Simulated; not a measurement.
# La2ZrO3: one candidate of a structure search, part 3 of 3

The task: take a trial cell of La2ZrO3 to zero force and stress.

DFT PBE, scalar-relativistic, plane waves, PAW. The steps go on from the part before.

**4. Spin check on a coarse mesh**

Input file input.yaml:

```yaml
crystal:
  lattice:
    - [4.7186704148, 0.0, 0.0]
    - [-2.3593352074, 4.0864884513, 0.0]
    - [0.0, 0.0, 9.1802919815]
  atoms:
    - { symbol: La, position: [0.3333333333, 0.6666666667, 0.0] }
    - { symbol: La, position: [0.6666666667, 0.3333333333, 0.0] }
    - { symbol: Zr, position: [0.0, 0.0, 0.5], spin: 1.0 }
    - { symbol: O, position: [0.0, 0.0, 0.707775412] }
    - { symbol: O, position: [0.0, 0.0, 0.292224588] }
    - { symbol: O, position: [0.0, 0.0, 0.0] }
basis:
  ecutwfc: 420
kpoints:
  mp_grid: { grid: [6, 6, 2] }
hamiltonian:
  xc: pbe
scf:
  occupations: { method: gaussian, width: 0.1 }
  lower_state_search: "off"
output:
  forces: true
  stress: true
  eigenvalues: true
  populations: true
magnetization:
  spin_polarized: true
```

On the command line:

```bash
$ dft run input.yaml --threads 1 --pin off --max-ram 2560MiB --backend cpu --events-out ev --progress --plain --runs-dir out
```

The program printed (excerpt; [...] marks lines left out):

```text
[...]
SCF converged after 25 iterations
Magnetization: -0.0076 μB (25.9962 up, 26.0038 down)
Absolute magnetization: 0.0079 μB (∫|ρ↑−ρ↓|, with the PAW one-centre terms)
Spin contamination: 0.0000 ħ² per cell (⟨S²⟩ above its minimum at these occupations)
[...]
        0.000000       0.016842       0.000000
        0.000000       0.000000       0.111926
  P = ⅓ Tr σ = 0.0485 GPa (0.485 kbar)
--- Band table (eV; the first three rows and the last of 28) ---
[...]
--- Löwdin populations: 6 sites ---
  site symbol       q [e]    m [muB]
     0     La     10.3751    -0.0033
     1     La     10.3751    -0.0033
     2     Zr     11.0482     0.0001
     3      O      6.7167    -0.0003
     4      O      6.7167    -0.0003
     5      O      6.4777    -0.0004
  spilling = 0.005585 (of n_electrons = 52.000000)
```

Wall time 38 s (1 thread of Arm Neoverse V1, shared host); peak memory 0.51 GiB.

Site by site:

| atom | Löwdin electrons |
| --- | --- |
| La1 | 10.38 |
| La2 | 10.38 |
| Zr3 | 11.05 |
| O4 | 6.72 |
| O5 | 6.72 |
| O6 | 6.48 |

The Löwdin counts miss 0.29 of the 52 electrons, which the atomic orbitals do not span, so they are no charges.

The same cell is solved with trial moments on Zr. The largest site moment that stays is 0.00 μB and the cell's total 0.01 μB. The workflow keeps spin only above 0.25 μB on a site, so the next run goes without spin.

**5. Relaxation on the finer mesh**

The end of the coarse run is made exact in the group found at a tolerance of 0.06 Å and reduced to its primitive cell.

Input file input.yaml:

```yaml
crystal:
  lattice:
    - [4.7186704148, 0.0, 0.0]
    - [-2.3593352074, 4.0864884513, 0.0]
    - [0.0, 0.0, 9.1802919815]
  atoms:
    - { symbol: La, position: [0.3333333333, 0.6666666667, 0.0] }
    - { symbol: La, position: [0.6666666667, 0.3333333333, 0.0] }
    - { symbol: Zr, position: [0.0, 0.0, 0.5] }
    - { symbol: O, position: [0.0, 0.0, 0.707775412] }
    - { symbol: O, position: [0.0, 0.0, 0.292224588] }
    - { symbol: O, position: [0.0, 0.0, 0.0] }
basis:
  ecutwfc: 420
kpoints:
  mp_grid: { grid: [12, 12, 4] }
hamiltonian:
  xc: pbe
scf:
  occupations: { method: gaussian, width: 0.1 }
output:
  forces: true
  stress: true
  eigenvalues: true
  write_density: true
  write_potential: true
  elf: true
  volumetric_format: npy
relax:
  adjacent_minimum: "off"
  f_tol: 0.01
  max_steps: 80
  cell: { stress_tol: 0.05 }
```

On the command line:

```bash
$ dft run input.yaml --threads 1 --pin off --max-ram 2560MiB --backend cpu --events-out ev --progress --plain --runs-dir out
```

The program printed:

```text
Warning: RAYON_NUM_THREADS=1 ignored (pool sized by the plan → 1); use --threads N
[... 10 set-up lines as earlier in the session ...]
Crystal: 6 atoms, lattice volume = 177.022 Å³
Basis set: ecut = 420 eV, 3445 PW (Γ), exchange–correlation on 64×64×128 points (8 copies of the dense FFT grid, shifted against one another)
Bands: 32, of which v1, the nominal top of the filled ones, is band 26 counted from 1 (25 counted from 0)
[... 1 set-up line as earlier in the session ...]
Space group: P6/mmm (ITA 191), of the structure as read, at distance tolerance 5.6e-5 Å
k-points: 57 of 576
[... 10 set-up lines as earlier in the session ...]
SCF iter   1: F=—  HF=-18381.959045 eV  |F-HF|=—  |Δ(HF+E_count)|=         —  Δρ=2.14e-2  dr2=2.35e0  ethr=1.77e-3  ⟨swp⟩=6.3  Hψ=7721  notcnv=0
preconditioner: auto → LDOS  [metal: Δε(μ)=0.014 eV  Ē_g=8.939 eV  σ=0.100 eV  W_gap=0.08  n_scr=36 (ndim 8)  ℏωp=16.9 eV  f_vac=0.126  D(μ)=6.00/eV (n_scr^D=36)  β→1.0]
SCF iter   2: F=—  HF=-18381.855765 eV  |F-HF|=—  |Δ(HF+E_count)|=   1.03e-1  Δρ=3.26e-2  dr2=2.37e0  ethr=1.77e-3  ⟨swp⟩=3.9  Hψ=4327  notcnv=0  defer=42
SCF iter   3: F=—  HF=-18381.707958 eV  |F-HF|=—  |Δ(HF+E_count)|=   1.48e-1  Δρ=6.10e-3  dr2=8.33e-2  ethr=1.77e-3  ⟨swp⟩=3.8  Hψ=3252  notcnv=0  defer=34
SCF iter   4: F=—  HF=-18381.710240 eV  |F-HF|=—  |Δ(HF+E_count)|=   2.28e-3  Δρ=3.58e-3  dr2=3.12e-2  ethr=1.60e-4  ⟨swp⟩=2.1  Hψ=2348  notcnv=0  defer=43
SCF iter   5: F=—  HF=-18381.708060 eV  |F-HF|=—  |Δ(HF+E_count)|=   2.18e-3  Δρ=1.41e-3  dr2=4.62e-3  ethr=5.99e-5  ⟨swp⟩=2.1  Hψ=2530  notcnv=0  defer=43
SCF iter   6: F=—  HF=-18381.707798 eV  |F-HF|=—  |Δ(HF+E_count)|=   2.61e-4  Δρ=2.36e-4  dr2=2.27e-4  ethr=8.89e-6  ⟨swp⟩=2.2  Hψ=3015  notcnv=0  defer=43
SCF iter   7: F=—  HF=-18381.707841 eV  |F-HF|=—  |Δ(HF+E_count)|=   4.23e-5  Δρ=8.27e-5  dr2=1.08e-5  ethr=4.37e-7  ⟨swp⟩=2.1  Hψ=2447  notcnv=0  defer=43
SCF iter   8: F=—  HF=-18381.707910 eV  |F-HF|=—  |Δ(HF+E_count)|=   6.91e-5  Δρ=3.78e-5  dr2=2.66e-6  ethr=2.07e-8  ⟨swp⟩=2.0  Hψ=3311  notcnv=0  defer=43
SCF iter   9: F=-18381.707910 eV  HF=-18381.707910 eV  |F-HF|=1.61e-8  |Δ(HF+E_count)|=   2.44e-7  Δρ=6.87e-6  dr2=5.88e-8  ethr=1.92e-10  ⟨swp⟩=14.5  Hψ=17079  notcnv=0
SCF 1 converged in 9 iterations: F = -18381.707910 eV  dr2 = 5.88e-8
relax step   1: F+E_penalty+E_count = -18381.70791010 eV  Δ(F+E_penalty+E_count) = +0.000e0 eV  max|allowed force component| = 2.281e-2 eV/Å  Δτ_max = 0.0000 Å  P = -0.066 GPa  Ω = 177.022 Å³  (9 SCF iters, dr2 threshold 1.00e-7 eV, accepted)
Crystal: 6 atoms, lattice volume = 176.226 Å³
[... 2 set-up lines as earlier in the session ...]
iter 1 solved again at ethr=3.22e-5 eV; its pass at ethr=3.10e-3 eV (dr2=1.67e-2 eV) is discarded
SCF iter   1: F=—  HF=-18381.709678 eV  |F-HF|=—  |Δ(HF+E_count)|=         —  Δρ=1.10e-3  dr2=1.68e-2  ethr=3.22e-5  ⟨swp⟩=1.0  Hψ=9023  notcnv=0
preconditioner: auto → LDOS  [metal: Δε(μ)=0.007 eV  Ē_g=8.481 eV  σ=0.100 eV  W_gap=0.04  n_scr=36 (ndim 8)  ℏωp=16.8 eV  f_vac=0.116  D(μ)=6.43/eV (n_scr^D=48)  β→1.0]
SCF iter   2: F=—  HF=-18381.708770 eV  |F-HF|=—  |Δ(HF+E_count)|=   9.08e-4  Δρ=2.97e-4  dr2=3.11e-4  ethr=3.22e-5  ⟨swp⟩=1.0  Hψ=1824  notcnv=0
SCF iter   3: F=—  HF=-18381.708817 eV  |F-HF|=—  |Δ(HF+E_count)|=   4.66e-5  Δρ=2.61e-4  dr2=1.44e-4  ethr=5.98e-7  ⟨swp⟩=2.0  Hψ=2345  notcnv=0
SCF iter   4: F=—  HF=-18381.708799 eV  |F-HF|=—  |Δ(HF+E_count)|=   1.73e-5  Δρ=5.69e-5  dr2=6.06e-6  ethr=2.77e-7  ⟨swp⟩=2.0  Hψ=2336  notcnv=0
SCF iter   5: F=—  HF=-18381.708861 eV  |F-HF|=—  |Δ(HF+E_count)|=   6.13e-5  Δρ=1.83e-5  dr2=3.57e-7  ethr=1.16e-8  ⟨swp⟩=2.1  Hψ=3237  notcnv=0
SCF iter   6: F=-18381.708861 eV  HF=-18381.708861 eV  |F-HF|=1.74e-8  |Δ(HF+E_count)|=   2.38e-7  Δρ=4.98e-6  dr2=3.06e-8  ethr=9.03e-11  ⟨swp⟩=11.9  Hψ=15246  notcnv=0
SCF 2 converged in 6 iterations: F = -18381.708861 eV  dr2 = 3.06e-8
relax step   2: F+E_penalty+E_count = -18381.70886084 eV  Δ(F+E_penalty+E_count) = -9.507e-4 eV  max|allowed force component| = 9.131e-3 eV/Å  Δτ_max = 0.0008 Å  P = +0.137 GPa  Ω = 176.226 Å³  energy of the carried Pulay correction = +1.097e-3 eV  (6 SCF iters, dr2 threshold 4.69e-8 eV, rejected (line search))
Crystal: 6 atoms, lattice volume = 176.639 Å³
iter 1 solved again at ethr=1.24e-5 eV; its pass at ethr=3.10e-3 eV (dr2=6.45e-3 eV) is discarded
SCF iter   1: F=—  HF=-18381.708871 eV  |F-HF|=—  |Δ(HF+E_count)|=         —  Δρ=6.44e-4  dr2=6.48e-3  ethr=1.24e-5  ⟨swp⟩=1.0  Hψ=8822  notcnv=0
preconditioner: auto → LDOS  [metal: Δε(μ)=0.004 eV  Ē_g=8.487 eV  σ=0.100 eV  W_gap=0.02  n_scr=36 (ndim 8)  ℏωp=16.8 eV  f_vac=0.117  D(μ)=6.34/eV (n_scr^D=36)  β→1.0]
SCF iter   2: F=—  HF=-18381.708533 eV  |F-HF|=—  |Δ(HF+E_count)|=   3.38e-4  Δρ=1.72e-4  dr2=9.71e-5  ethr=1.24e-5  ⟨swp⟩=1.0  Hψ=1824  notcnv=0
SCF iter   3: F=—  HF=-18381.708431 eV  |F-HF|=—  |Δ(HF+E_count)|=   1.02e-4  Δρ=1.56e-4  dr2=4.71e-5  ethr=1.87e-7  ⟨swp⟩=2.0  Hψ=2722  notcnv=0
SCF iter   4: F=—  HF=-18381.708420 eV  |F-HF|=—  |Δ(HF+E_count)|=   1.11e-5  Δρ=3.46e-5  dr2=2.29e-6  ethr=9.06e-8  ⟨swp⟩=2.0  Hψ=2586  notcnv=0
SCF iter   5: F=—  HF=-18381.708597 eV  |F-HF|=—  |Δ(HF+E_count)|=   1.76e-4  Δρ=9.99e-6  dr2=1.32e-7  ethr=4.41e-9  ⟨swp⟩=2.1  Hψ=3145  notcnv=0
SCF iter   6: F=—  HF=-18381.708597 eV  |F-HF|=—  |Δ(HF+E_count)|=   6.97e-8  Δρ=2.73e-6  dr2=9.27e-9  ethr=2.54e-10  ⟨swp⟩=2.0  Hψ=3225  notcnv=0
SCF iter   7: F=—  HF=-18381.708597 eV  |F-HF|=—  |Δ(HF+E_count)|=   1.04e-8  Δρ=7.34e-7  dr2=1.16e-9  ethr=1.78e-11  ⟨swp⟩=2.1  Hψ=3159  notcnv=0
SCF iter   8: F=-18381.708597 eV  HF=-18381.708597 eV  |F-HF|=1.09e-11  |Δ(HF+E_count)|=  2.73e-10  Δρ=2.06e-7  dr2=5.73e-11  ethr=1.00e-12  ⟨swp⟩=5.8  Hψ=11091  notcnv=0
SCF 3 converged in 8 iterations: F = -18381.708597 eV  dr2 = 5.73e-11
relax step   3: F+E_penalty+E_count = -18381.70859677 eV  Δ(F+E_penalty+E_count) = -6.867e-4 eV  max|allowed force component| = 6.736e-4 eV/Å  Δτ_max = 0.0015 Å  P = +0.001 GPa  Ω = 176.639 Å³  energy of the carried Pulay correction = +5.271e-4 eV  (8 SCF iters, accepted)
Initial wavefunctions: pseudopotential atomic-orbital guess (no wavefunctions were taken with the density)
iter 1 solved again at ethr=1.65e-6 eV; its pass at ethr=3.10e-3 eV (dr2=8.57e-4 eV) is discarded
SCF iter   1: F=—  HF=-18381.708085 eV  |F-HF|=—  |Δ(HF+E_count)|=         —  Δρ=1.18e-5  dr2=9.39e-8  ethr=1.65e-6  ⟨swp⟩=3.8  Hψ=12660  notcnv=0
eigensolver tolerance schedule: the retry pair's looser diagonalisation over-reported the residual by 9122.80 of it (diagonalisation noise at an unbounded share of the residual, at the tolerance the schedule requests for it); recorded, not acted on — ethr = c·dr2/N_el stays at c = 1.0e-1
preconditioner: auto → LDOS  [metal: Δε(μ)=0.002 eV  Ē_g=8.478 eV  σ=0.100 eV  W_gap=0.01  n_scr=36 (ndim 8)  ℏωp=16.8 eV  f_vac=0.117  D(μ)=6.39/eV (n_scr^D=36)  β→1.0]
SCF iter   2: F=—  HF=-18381.708144 eV  |F-HF|=—  |Δ(HF+E_count)|=   5.95e-5  Δρ=7.21e-6  dr2=8.41e-8  ethr=1.81e-10  ⟨swp⟩=3.8  Hψ=5069  notcnv=0
SCF iter   3: F=—  HF=-18381.708144 eV  |F-HF|=—  |Δ(HF+E_count)|=   2.28e-8  Δρ=2.89e-6  dr2=1.27e-8  ethr=1.62e-10  ⟨swp⟩=1.0  Hψ=1826  notcnv=0
SCF iter   4: F=—  HF=-18381.708144 eV  |F-HF|=—  |Δ(HF+E_count)|=   8.24e-9  Δρ=1.11e-6  dr2=2.02e-9  ethr=2.45e-11  ⟨swp⟩=2.0  Hψ=2327  notcnv=0
SCF iter   5: F=—  HF=-18381.708144 eV  |F-HF|=—  |Δ(HF+E_count)|=  1.82e-10  Δρ=2.66e-7  dr2=6.87e-11  ethr=3.88e-12  ⟨swp⟩=2.0  Hψ=2777  notcnv=0
SCF iter   6: F=-18381.708144 eV  HF=-18381.708144 eV  |F-HF|=3.64e-12  |Δ(HF+E_count)|=  3.27e-11  Δρ=7.89e-8  dr2=8.10e-12  ethr=1.00e-12  ⟨swp⟩=8.4  Hψ=10128  notcnv=0
SCF 4 converged in 6 iterations: F = -18381.708144 eV  dr2 = 8.10e-12
relax step   4: F+E_penalty+E_count = -18381.70814415 eV  Δ(F+E_penalty+E_count) = +4.526e-4 eV  max|allowed force component| = 6.255e-4 eV/Å  Δτ_max = 0.0000 Å  P = -0.004 GPa  Ω = 176.639 Å³  stress off target by 3.60e-2 GPa  SCF on the basis re-selected at this cell (its energy is not comparable with the rows above)  (6 SCF iters)
basis re-selected at this cell: Δ(F+E_penalty+E_count) = +4.526e-4 eV, ΔP = -0.005 GPa vs the last step (what re-selecting the basis moved, of the pressure what is left beyond the Pulay correction that the steps carried, after the strain that the cell walked since its last selection, with what the two solves' SCF thresholds leave and, on support functions, any second-order correction that the steps lacked; it is no measure of the basis error at this ecutwfc). This SCF's stress stands 3.60e-2 GPa from its target on what of the cell is left free (relax.cell.stress_tol is 5.00e-2 GPa) and its largest allowed force component is 6.26e-4 eV/Å (relax.f_tol is 1.00e-2 eV/Å): within both
SCF converged after 6 iterations
Free energy (F): -18381.708144 eV
Harris-Foulkes:  -18381.708144 eV  (|F-HF|=3.64e-12)
Internal energy: -18381.676177 eV  (E = F + TS)
E sigma→0 (E₀):  -18381.692161 eV
Entropy (-TS):   -0.031967 eV (-5.328 meV/atom)
Fermi energy:    5.750157 eV
--- Per-component energies (eV) ---
  E_band       = -445.646218
  E_kinetic    = 1243.160619
  E_local      = -4152.293367  (includes V_loc(G=0)·N_el)
  E_nonlocal   = 418.272104
  E_hartree    = 1562.127661
  E_xc         = -659.279940
  E_vxc        = -765.183528  (∫ρ·V_xc dr)
  E_paw        = -14261.957188  (= ΣΔE_a)
  E_vpaw       = -313.864452  (= ΣTr[D̂ρ^β])
  E_aug_tail   = 0.007094  (compensation charges beyond the density's cutoff)
  E_ewald      = -2531.713161
  E_smearing   = -0.031967  (= −TS)
  E_closure    = -0.000000  (closes the sum)
  Σ components = -18381.708144   (vs F -18381.708144, Δ=0.00e0)
--- Forces (eV/Å), atoms counted from 1 ---
  atom   1  La     0.00000000     0.00000000     0.00000000
  atom   2  La     0.00000000     0.00000000     0.00000000
  atom   3  Zr    -0.00000000     0.00000000     0.00000000
  atom   4  O      0.00000000     0.00000000    -0.00062554
  atom   5  O      0.00000000     0.00000000     0.00062554
  atom   6  O      0.00000000     0.00000000     0.00000000
  max |Σ_I F_I| component: 3.76e-17 eV/Å
--- Stress (GPa, compression-positive) ---
       -0.024483       0.000000       0.000000
       -0.000000      -0.024483       0.000000
        0.000000       0.000000       0.036049
  P = ⅓ Tr σ = -0.0043 GPa (-0.043 kbar)
--- Band table (eV; the first three rows and the last of 57) ---
  k-point 0: bands = ["-43.8299", "-28.0926", "-25.9801", "-22.0491", "-22.0491", "-21.9034", "-13.1422", "-13.1422", "-11.7617", "-11.5242", "-10.8818", "-9.8492", "-9.6174", "-9.2880", "-9.2880", "2.2255", "2.2255", "2.4238", "2.9924", "3.0713", "3.0713", "4.1572", "4.1572", "4.3760", "5.5387", "5.5387", "5.5744", "6.2337", "6.5151", "6.5151", "6.8600", "7.3087"]
  k-point 1: bands = ["-43.8299", "-28.0926", "-25.9801", "-22.0491", "-22.0491", "-21.9033", "-13.1422", "-13.1422", "-11.7529", "-11.5334", "-10.8857", "-9.8492", "-9.6117", "-9.2880", "-9.2880", "2.1508", "2.2193", "2.2193", "3.0982", "3.0982", "3.4712", "4.1243", "4.1243", "4.4141", "5.2102", "5.5356", "5.5356", "6.2161", "6.5210", "6.5210", "6.8600", "7.2357"]
  k-point 2: bands = ["-43.8299", "-28.0926", "-25.9801", "-22.0491", "-22.0491", "-21.9033", "-13.1422", "-13.1422", "-11.7434", "-11.5434", "-10.8895", "-9.8492", "-9.6062", "-9.2880", "-9.2880", "1.9947", "2.2133", "2.2133", "3.1261", "3.1261", "3.9967", "4.0905", "4.0905", "4.4677", "4.7034", "5.5326", "5.5326", "6.1743", "6.5268", "6.5268", "6.8600", "7.1886"]
  k-point 56: bands = ["-43.8296", "-27.1475", "-27.1475", "-22.0550", "-22.0550", "-21.9022", "-14.2435", "-11.0426", "-11.0355", "-11.0355", "-10.9138", "-10.7394", "-10.7394", "-9.5932", "-7.9848", "1.6719", "2.2246", "2.2246", "2.8799", "2.8799", "3.7074", "3.7646", "3.7646", "4.7599", "5.3682", "5.8110", "6.2529", "6.2529", "6.4509", "6.4509", "7.0712", "7.0712"]
--- Relaxed structure (3 steps of the walk, 2 accepted, 1 SCFs on fresh bases) ---
  F+E_penalty+E_count = -18381.70814415 eV   max|allowed force component| = 6.255e-4 eV/Å   (the final SCF, on the basis selected at the relaxed cell)
  cell:  # Å, volume = 176.6392 Å³
    - [4.714323484107859, 0.0, 0.0]
    - [-2.3571617420539295, 4.082723898894971, 0.0]
    - [0.0, 0.0, 9.177357005559971]
  atoms:
    - { symbol: La, position: [0.3333333333333334, 0.666666666666667, 0.0] }
    - { symbol: La, position: [0.6666666666666669, 0.3333333333333334, 0.0] }
    - { symbol: Zr, position: [-7.420751044959907e-35, 2.6182897442775845e-35, 0.5000000000000001] }
    - { symbol: O, position: [5.795315868537178e-35, 1.2044132823676886e-34, 0.7079379422292117] }
    - { symbol: O, position: [-1.8490827775366122e-35, -5.236579488555159e-36, 0.29206205777078853] }
    - { symbol: O, position: [-2.610149766006431e-35, -6.807553335121716e-35, 0.0] }
```

Run time: 99 s. Hardware: 1 thread of Arm Neoverse V1, shared host; peak memory 0.59 GiB.

The steps of the relaxation:

```
step  E - E(step 1) (eV/cell)  largest force component (eV/Å)  pressure (GPa)  volume (Å³)
   1                   0.0000                          0.0228           -0.07       177.02
   2                  -0.0010                          0.0091            0.14       176.23
   3                  -0.0007                          0.0007            0.00       176.64
   4                  -0.0002                          0.0006            0.00       176.64
```

Step 1 is the start. Step 4 repeats the geometry before it on a plane-wave basis chosen anew for that cell, so its energy need not be comparable with the rows above. Step 2 was tried and not accepted.

|  | before | after | change |
| --- | --- | --- | --- |
| a (Å) | 4.719 | 4.714 | -0.1 % |
| b (Å) | 4.719 | 4.714 | -0.1 % |
| c (Å) | 9.180 | 9.177 | 0.0 % |
| volume (Å³/atom) | 29.50 | 29.44 | -0.2 % |
| shortest distance (Å) | 1.907 | 1.908 | 0.0 % |
| space group (0.01 Å) | P6/mmm | P6/mmm | same |

Forces and stress were held to the start's 24 operations: a distortion of lower symmetry was not tested.

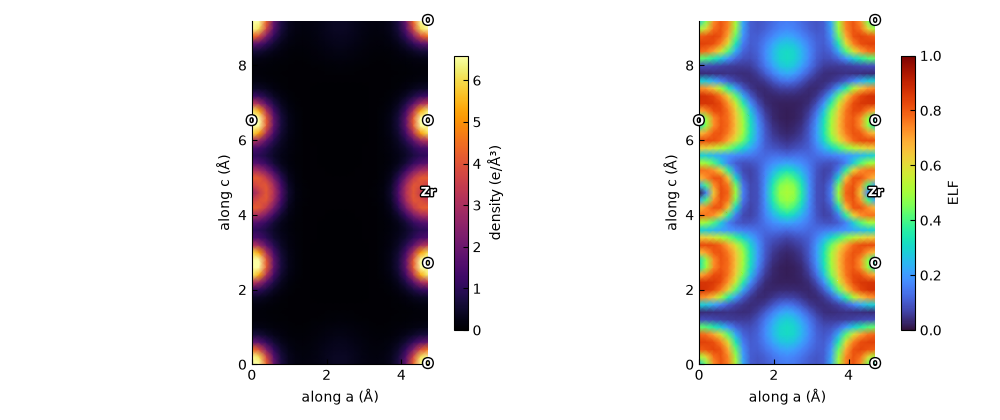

Density (left) and ELF (right) in a lattice plane of the grid's cell (edges 4.71 and 9.18 Å, at 0.000 of the third edge), which holds Zr and O. Only atoms in the plane are labelled; the density scale stops at 6.59 e/Å³. Both are smooth fields of the valence electrons: close to the nuclei they are not physical.

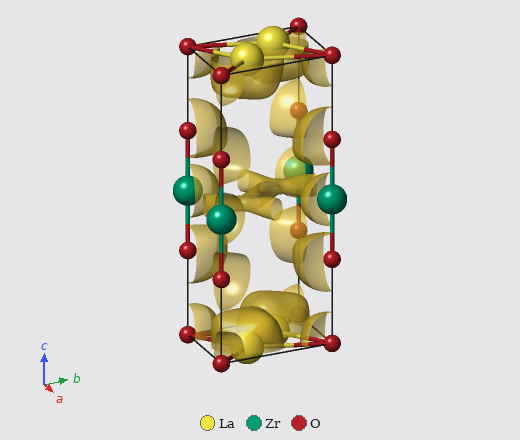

Surface of ELF = 0.45, drawn in one cell.

Outside the cores ELF peaks at 0.87 in the shell around O, 0.7 Å from O; 0.51 between the atoms, 2.4 Å from Zr.

**6. What came out**

What follows sums up all 3 parts. Changes of volume or cell count from the first structure of part 1.

| quantity | value |
| --- | --- |
| symmetry at the end (tolerance 0.05 Å) | space group P6/mmm (No. 191) |
| conventional cell | a = 4.714 Å, b = 4.714 Å, c = 9.177 Å, α = 90.00°, β = 90.00°, γ = 120.00° |
| volume | 29.44 Å³/atom |
| energy over the elements (uncorrected; H, N, O, F and Cl as molecules) | -0.46 eV/atom |
| gap on the mesh | none (metal) |

What this shows: The space group P6/mmm (No. 191) is kept, and the volume per atom grows by 40.7 % from the first guess. A negative formation energy is needed for stability but isn't enough; other structures and compounds were not set against it here. No finished test with a distortion of lower symmetry is shown, so the end may be a saddle point. Spin-orbit coupling is left out for La. Other magnetic orders were not searched.
